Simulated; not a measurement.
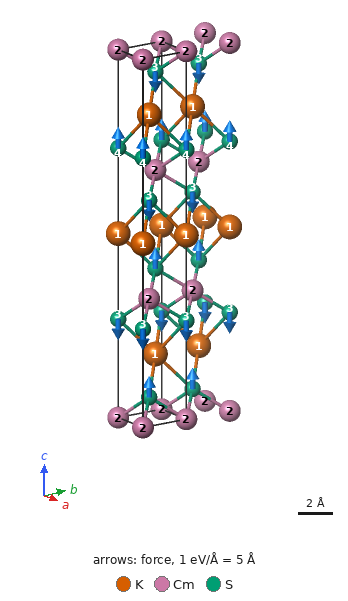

Starting geometry of a crystal of KCmS2 (built on the NaFeO2 type) (coarse preliminary run) with the computed forces as blue arrows. The picture is a ball-and-stick view of the conventional cell (3 times the calculation's cell), repeated 1 × 2 × 1 with one cell outlined, seen slightly off an axis. Lengths and directions refer to the drawn axes.

Case: volume 27.936 Å^3/atom.

Theory: DFT PBE, scalar-relativistic, plane waves, PAW.

The input:
```yaml
crystal:
  lattice:
    - [2.07709525, 1.1992115017, 7.4769890716]
    - [-2.07709525, 1.1992115017, 7.4769890716]
    - [0.0, -2.3984230034, 7.4769890715]
  atoms:
    - { symbol: K, position: [0.5, 0.5, 0.5] }
    - { symbol: Cm, position: [0.0, 0.0, 0.0], spin: 7.33 }
    - { symbol: S, position: [0.2675543848, 0.2675543848, 0.2675543848] }
    - { symbol: S, position: [0.7324456152, 0.7324456152, 0.7324456152] }
basis:
  ecutwfc: 420
  ecutrho_ratio: 4
kpoints:
  mp_grid: { grid: [6, 6, 6] }
hamiltonian:
  xc: pbe
scf:
  occupations: { method: gaussian, width: 0.05 }
output:
  forces: true
  stress: true
  eigenvalues: true
  populations: true
magnetization:
  spin_polarized: true
relax:
  f_tol: 0.04
  max_steps: 40
  cell: { stress_tol: 0.4, fix: [volume] }
```

Command:
```bash
dft run input.yaml --threads 2 --pin off --max-ram 3072MiB --backend cpu --events-out ev --progress --plain --runs-dir out
```

Is this structure relaxed? If not, where do the atoms go?

It isn't relaxed: the largest force vector, on S atoms, is 0.26 eV/Å. The atoms end up moving mostly along the starting forces (cosine between the two patterns 1.00). The largest moves relative to the cell, 0.037 Å, are those of S3 and S4. S4 goes along +c. Cm and K stay in place. The drawn cell changes at constant volume: a = b 4.154 → 4.166 Å (+0.3 %), c 22.431 → 22.309 Å (−0.5 %). Among the contacts that change: K1–S3 3.298 → 3.269 Å, Cm2–S3 2.816 → 2.837 Å. The space group stays R-3m (No. 166). The energy falls by 10.2 meV per cell of the calculation in 2 accepted moves (3 points after the start). Largest force component: 0.26 eV/Å at the start, 0.00052 eV/Å at the end. The pressure goes from −0.19 to −0.77 GPa. At 1 point the geometry stayed and the basis and grid were re-selected for the new cell (energy shift of less than 0.05 meV per cell of the calculation at most each time). The run may lie on a higher electronic state than the lowest, so the end point isn't shown to be the ground-state structure. Cost: 25 s on 2 threads of Arm Neoverse V1, with other jobs on the host, peak memory 0.51 GiB.
